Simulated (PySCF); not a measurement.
The calculation's input:

```
{"job": {"kind": "uv", "xc": "wB97X-D", "basis": "def2-SVPD", "nstates": 8, "ntriplets": 3}, "charge": 0, "multiplicity": 1}
F     -0.744158     1.425322     1.747448
C     -0.094565     1.820755     0.587619
Ge     0.123701     0.172272    -0.530691
Si    -1.993787    -0.828088    -0.842391
Ge     1.948793    -1.045155     0.453479
H      0.846955     2.280761     0.896818
H     -0.724962     2.583144     0.124198
H      0.693874     0.756135    -1.827317
H     -2.530932    -1.263978     0.444698
H     -1.874436    -1.984873    -1.732021
H     -2.902124     0.145590    -1.450859
H      3.205865    -0.232723     0.602978
H      2.370544    -2.257720    -0.327576
H      1.674553    -1.571913     1.831450
```

Run with:

```sh
OMP_NUM_THREADS=1 python probes_run.py task.json out
```

Geometry: GFN2-xTB.

The calculation used PySCF, wB97X-D/def2-SVPD, SCF density, gas phase.

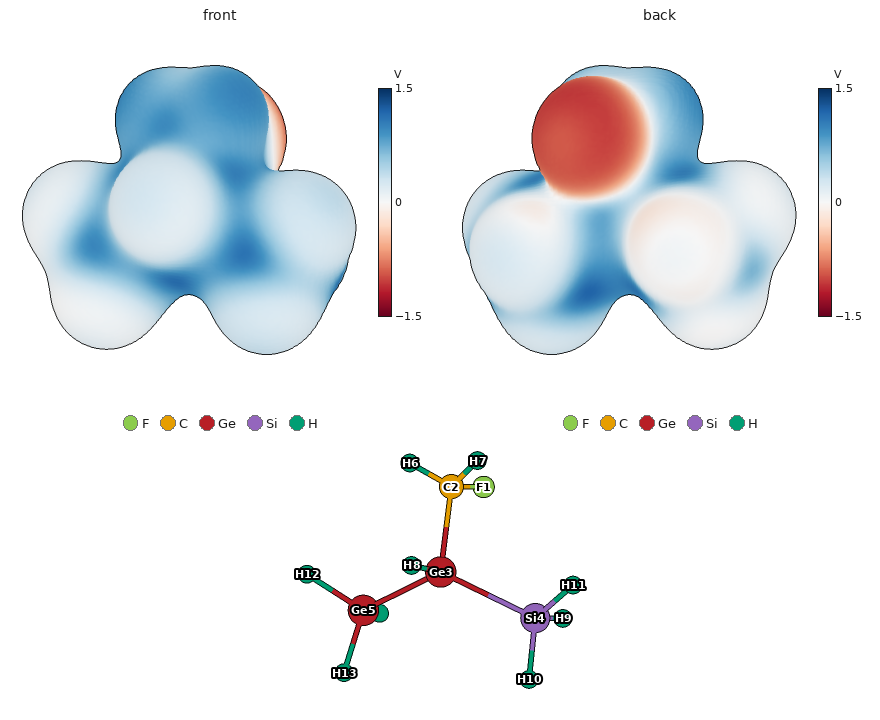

CH9FGe2Si. The electrostatic potential painted on the density surface at 0.002 e/bohr³, seen from the front and from behind; the colour scale runs from red (negative) to blue (positive). The bare structure is drawn below in the same view.

Describe the electrostatic potential map.

The most negative region (about −1.0 V) lies over F1, the most positive (about +1.1 V) over Ge3, Si4 and Ge5.

What dipole moment does the calculation give?

Its dipole moment is 1.46 D.

The TDDFT wB97X-D/def2-SVPD run behind this (14 atoms in its input) took 1.9 min (wall time) on one thread of Arm Neoverse N1, with a peak memory of 0.94 GiB. The host was shared with other jobs, which can slow a run.
